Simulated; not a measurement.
# States layer by layer in C/W(110)

The density of states of C/W(110), projected onto the atoms of each layer (PBE-D3(BJ), 6 × 6 k-points in the plane). Symbols along the top name the layers, the dashed line is the Fermi level. The brightest or darkest 1 % of values share one colour.

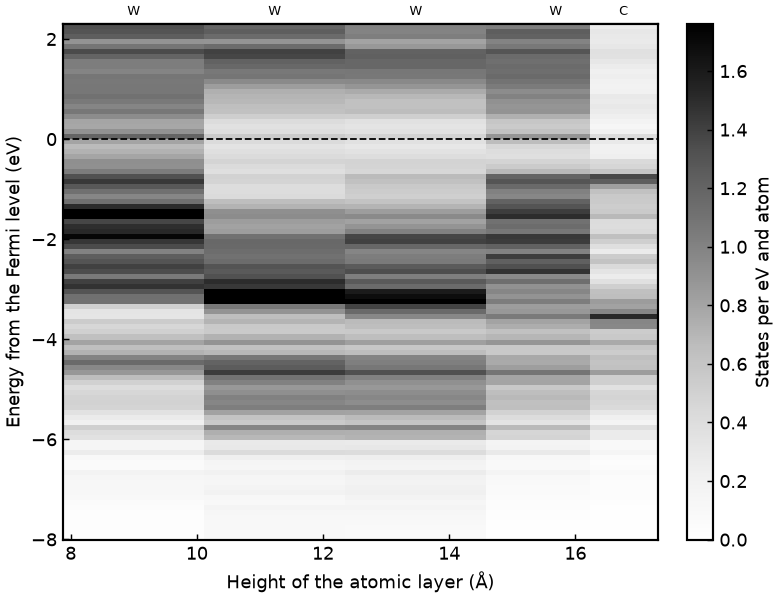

Within 1 eV of the Fermi level the W layer at 9.0 Å has the most states, 0.99 per eV and atom, and the C layer at 16.8 Å (one atom a cell, where full layers have four) the fewest, 0.42. There is one C atom to 28.2 Å² of surface. C sits on the upper face alone, in hollows; whether it would rather sit elsewhere isn't told here. The lower face is bare. Only some of the empty bands were computed, so the map stops below the last of them and may lack states near its top. Spin–orbit coupling is left out.

Measured cost: 9.1 min on 4 threads of Arm Neoverse V1, shared host (relaxation of atoms and DOS, PBE-D3(BJ), W16C, 17 atoms, k-mesh 6×6×1, cutoff 420 eV).
